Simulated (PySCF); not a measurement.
**C3H3F3 (SMILES F/C=C(\F)CF): density, localisation and related maps**

Input

```
{"job": {"kind": "uv", "xc": "CAM-B3LYP", "basis": "def2-SVPD", "ip": true, "dynamic": true}, "charge": 0, "multiplicity": 1}
F      2.370589     0.328990    -0.939752
C      1.215135     0.539896    -0.325774
C      0.255917    -0.380523    -0.276755
F      0.391637    -1.581129    -0.835824
C     -1.061567    -0.197076     0.400965
F     -1.158872     1.057427     0.927781
H      1.098473     1.520729     0.136335
H     -1.878134    -0.359121    -0.325908
H     -1.174803    -0.946715     1.205328
```

Launched as:

```sh
OMP_NUM_THREADS=1 python probes_run.py task.json out
```

Geometry: PBE0-D3(BJ)/def2-SVP.

The calculation used PySCF, CAM-B3LYP/def2-SVPD, SCF density, gas phase.

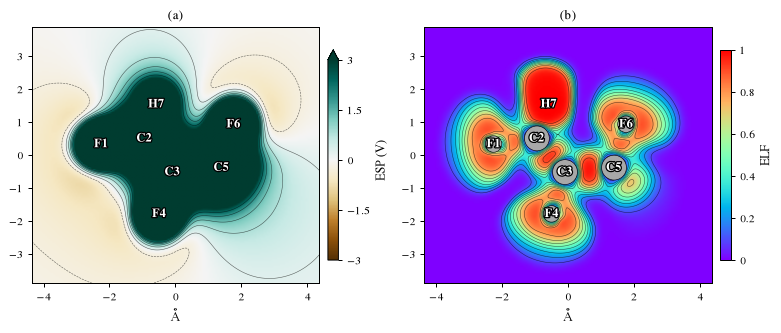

Figure 1. (a) molecular electrostatic potential; (b) electron localisation function on the plane of atoms F4, C3 and C5. Grey discs cover the atomic cores in the ELF map.

Q: What does the map show?

A:
- The section cuts through F, C and H sites.
- C–F (1.33 Å): the ELF peaks at about 0.85 between the atoms; a shared but strongly polarised pair.
- C–C (1.33 Å): the ELF peaks at about 0.95 between the atoms; a short, multiple covalent bond.
- C–H (1.09 Å): the ELF climbs to about 1 towards the hydrogen, as it does in any bond to H; a covalent bond by its length.
- C–C (1.49 Å): the ELF peaks at about 1 between the atoms: a covalent bond.
- The ELF also peaks beside F4, F1 and F6, away from the bonds: lone-pair regions.
- In this plane, outside the dense part of the molecule, the potential is most negative (−0.8 V) near F1.

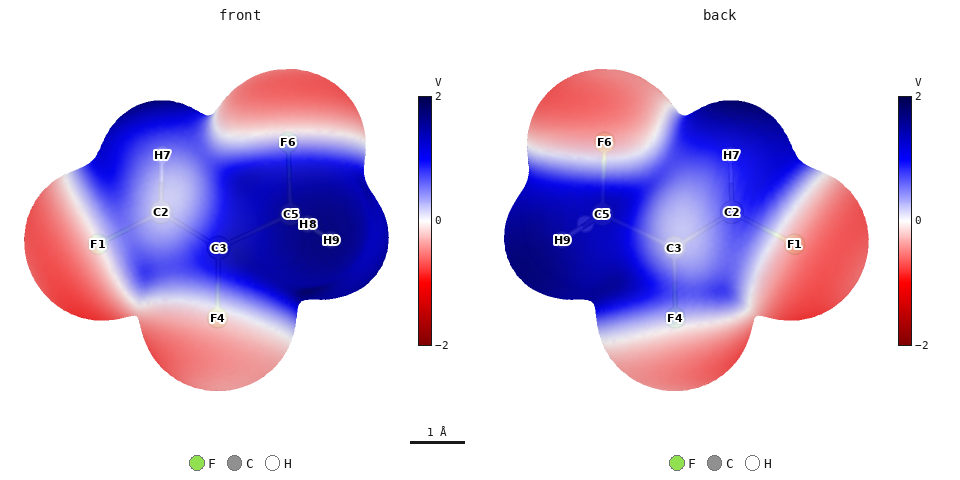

Figure 2. The molecular electrostatic potential painted on the density surface at 0.004 e/bohr³, seen from the front and from behind; red is negative and blue positive.

Q: Describe the electrostatic potential map.

A: The most negative region (about −0.8 V) lies over F1, the most positive (about +1.8 V) over C5, H7, H8 and H9.

Q: What dipole moment does the calculation give?

A: Its dipole moment is 1.61 D.

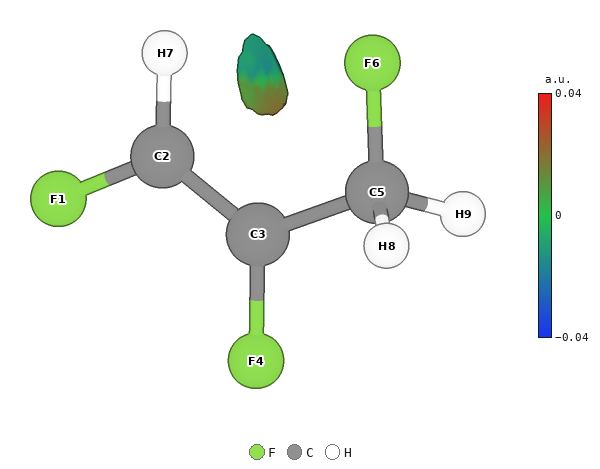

Figure 3. Non-covalent interaction (NCI) plot: the surface where the reduced density gradient is 0.6, for densities under 0.05 a.u., coloured by sign(λ₂)ρ; seen at a tilt.

Q: What holds or crowds the atoms apart from the covalent bonds?

A: Between F6 and C5 on one side and C2 and H7 on the other: a weak contact, attractive (blue-green) on one side and crowded (olive to red) on the other.

The TDDFT CAM-B3LYP/def2-SVPD run behind this (9 atoms in its input) took 64 s (wall time) on one thread of Arm Neoverse N1, with a peak memory of 0.68 GiB. The host was shared with other jobs, which can slow a run.
